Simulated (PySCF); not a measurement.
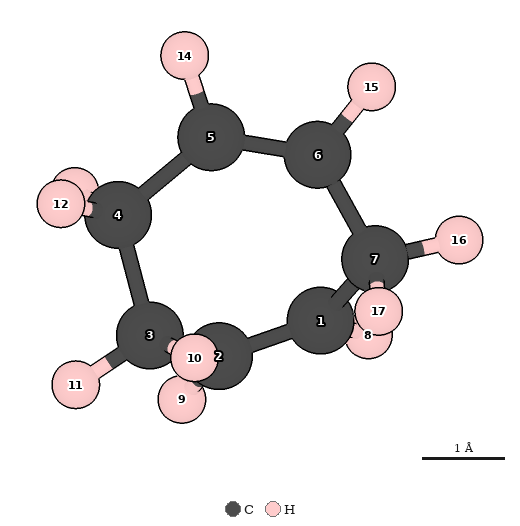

Fig. 1: The structure (ball-and-stick view, seen at a tilt; atoms are numbered from 1 in the order of the input). Bond lengths as drawn: C–C 1.32 to 1.53 Å and C–H 1.08 to 1.10 Å.

Run report: C$_{7}$H$_{10}$, spin–spin coupling calculation

The run: spin–spin coupling calculation of C$_{7}$H$_{10}$. Method and program: B3LYP/pcseg-1 H:pcJ-1 indirect spin-spin coupling, non-relativistic, gas phase (PySCF 2.14.0).

The geometry comes from this level: GFN2-xTB.

## The input
```
{"job": {"kind": "j", "xc": "B3LYP", "basis": {"default": "pcseg-1", "H": "pcJ-1"}, "nuclei": ["H"]}, "charge": 0, "multiplicity": 1}
C      1.192192    -1.059090    -0.424817
C     -0.028710    -1.551288    -0.299586
C     -1.072238    -0.878335     0.536617
C     -1.538982     0.422411    -0.121432
C     -0.490699     1.486783    -0.250523
C      0.820015     1.401595    -0.083194
C      1.635018     0.189702     0.281507
H      1.922589    -1.550198    -1.052221
H     -0.318512    -2.446470    -0.831555
H     -0.666497    -0.645462     1.524568
H     -1.932237    -1.537188     0.670127
H     -2.371374     0.837865     0.456289
H     -1.927101     0.199222    -1.121932
H     -0.900678     2.451892    -0.527880
H      1.403142     2.304719    -0.215092
H      2.682973     0.389592     0.054175
H      1.563105     0.032371     1.365308
```

The first line tells a small driver script what to run in PySCF; the rest is the geometry in Å.

Run on 1 CPU thread, shared host.

Command:
```bash
OMP_NUM_THREADS=1 python <driver script> task.json out
```

## Log
```
coarse grid: 13808 points
cycle   1  E = -272.5750578994  dE =  8.601e-01  |g| = 4.307e-01  |ddm| = 3.787e+00
cycle   2  E = -272.5565671341  dE =  1.849e-02  |g| = 5.149e-01  |ddm| = 1.038e+00
cycle   3  E = -272.6288646643  dE = -7.230e-02  |g| = 4.245e-02  |ddm| = 6.387e-01
cycle   4  E = -272.6292289843  dE = -3.643e-04  |g| = 1.485e-02  |ddm| = 7.990e-02
cycle   5  E = -272.6292478996  dE = -1.892e-05  |g| = 1.212e-02  |ddm| = 2.612e-02
cycle   6  E = -272.6292867648  dE = -3.887e-05  |g| = 1.788e-03  |ddm| = 1.315e-02
cycle   7  E = -272.6292875516  dE = -7.868e-07  |g| = 3.377e-04  |ddm| = 1.917e-03
final grid: 132176 points
cycle   8  E = -272.6895339362  dE = -5.014e-05  |g| = 6.035e-03  |ddm| = 3.638e-02
cycle   9  E = -272.6895292535  dE =  4.683e-06  |g| = 7.403e-03  |ddm| = 1.386e-02
cycle  10  E = -272.6895439628  dE = -1.471e-05  |g| = 4.551e-04  |ddm| = 8.389e-03
cycle  11  E = -272.6895440038  dE = -4.106e-08  |g| = 1.871e-04  |ddm| = 8.454e-04
cycle  12  E = -272.6895440104  dE = -6.616e-09  |g| = 1.004e-04  |ddm| = 2.670e-04
cycle  13  E = -272.6895440129  dE = -2.487e-09  |g| = 1.947e-05  |ddm| = 1.092e-04
cycle  14  E = -272.6895440130  dE = -8.845e-11  |g| = 4.767e-06  |ddm| = 2.205e-05
```

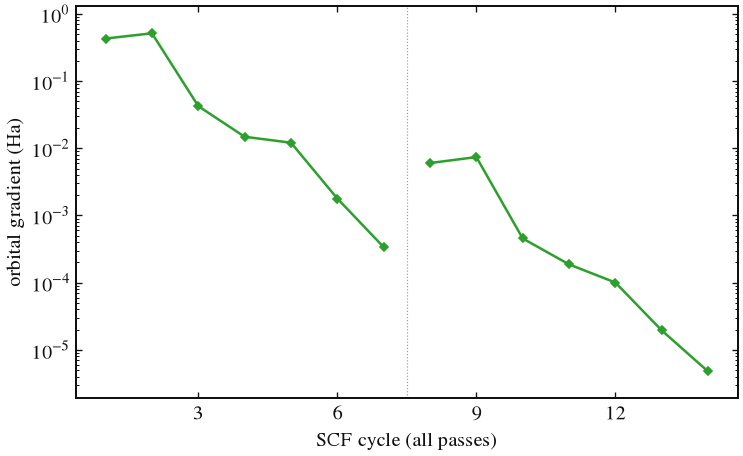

Fig. 2: Convergence of the self-consistent field: orbital gradient against the SCF cycle. The dotted line marks the change from a coarse to the final integration grid. The first 7 cycles use a coarse grid, the final grid takes over at cycle 8, and the field converges after 14 cycles in all.

```
converged SCF energy = -272.6895440130

Indirect spin-spin couplings (Hz)
  i      j    bonds     total        FC       PSO       DSO        SD
  7 H    8 H    3     11.187    11.622     0.028    -0.463         -
  7 H    9 H    4     -3.111    -2.441     1.003    -1.672         -
  7 H   10 H    4      0.411     1.011     1.138    -1.738         -
  7 H   11 H    5     -0.333     0.212     1.064    -1.609         -
  7 H   13 H    5     -0.502    -0.005     0.890    -1.387         -
  7 H   14 H    4      0.280     0.660     0.841    -1.221         -
  7 H   15 H    3      9.551     9.350    -0.052     0.253         -
  7 H   16 H    3      4.148     4.805     1.380    -2.037         -
  8 H    9 H    3      6.156     6.948     1.513    -2.305         -
  8 H   10 H    3      8.974     8.811    -0.001     0.164         -
  8 H   13 H    5     -0.560    -0.078     0.924    -1.406         -
  8 H   14 H    5     -0.593    -0.038     0.995    -1.550         -
  8 H   15 H    4      0.338     0.936     1.127    -1.725         -
  8 H   16 H    4     -4.010    -3.370     0.990    -1.630         -
  9 H   10 H    2    -13.294   -12.987     1.745    -2.053         -
  9 H   11 H    3      3.238     3.266     0.249    -0.277         -
  9 H   12 H    3     14.543    15.394     1.823    -2.675         -
  9 H   13 H    4     -0.886    -0.428     0.869    -1.327         -
  9 H   14 H    5     -0.357     0.049     0.661    -1.068         -
  9 H   16 H    5      1.693     0.879    -1.899     2.712         -
 10 H   11 H    3      4.680     4.646     0.120    -0.087         -
 10 H   12 H    3      3.400     3.435     0.321    -0.356         -
 10 H   13 H    4      0.727     1.205     1.161    -1.640         -
 10 H   14 H    5     -0.510     0.048     1.091    -1.649         -
 10 H   15 H    5     -0.514     0.030     1.108    -1.653         -
 11 H   12 H    2    -19.012   -18.763     1.794    -2.043         -
 11 H   13 H    3      6.704     6.612     0.130    -0.039         -
 11 H   14 H    4     -2.794    -2.244     0.988    -1.538         -
 11 H   16 H    5      6.560     6.797     0.443    -0.680         -
 12 H   13 H    3      3.016     3.151     0.495    -0.630         -
 12 H   14 H    4     -4.015    -3.451     0.963    -1.528         -
 12 H   15 H    5      0.674     1.123     0.858    -1.307         -
 12 H   16 H    5      6.599     7.042     0.893    -1.336         -
 13 H   14 H    3     13.640    13.967    -0.169    -0.158         -
 13 H   15 H    4     -0.757    -0.209     1.040    -1.588         -
 13 H   16 H    4     -4.571    -3.989     0.967    -1.549         -
 14 H   15 H    3     10.143     9.895    -0.112     0.360         -
 14 H   16 H    3      2.373     2.812     1.063    -1.502         -
 15 H   16 H    2    -16.701   -16.449     1.798    -2.050         -
```

## Key numbers

```tsv
quantity	value
outcome	converged
total energy	−272.689544 hartree
HOMO	−6.62 eV
LUMO	0.17 eV
dipole moment	0.23 D
wall time	21 s
peak memory	0.87 GiB
```

Hardware: one thread of AMD EPYC 7B13. The machine was shared with other jobs.
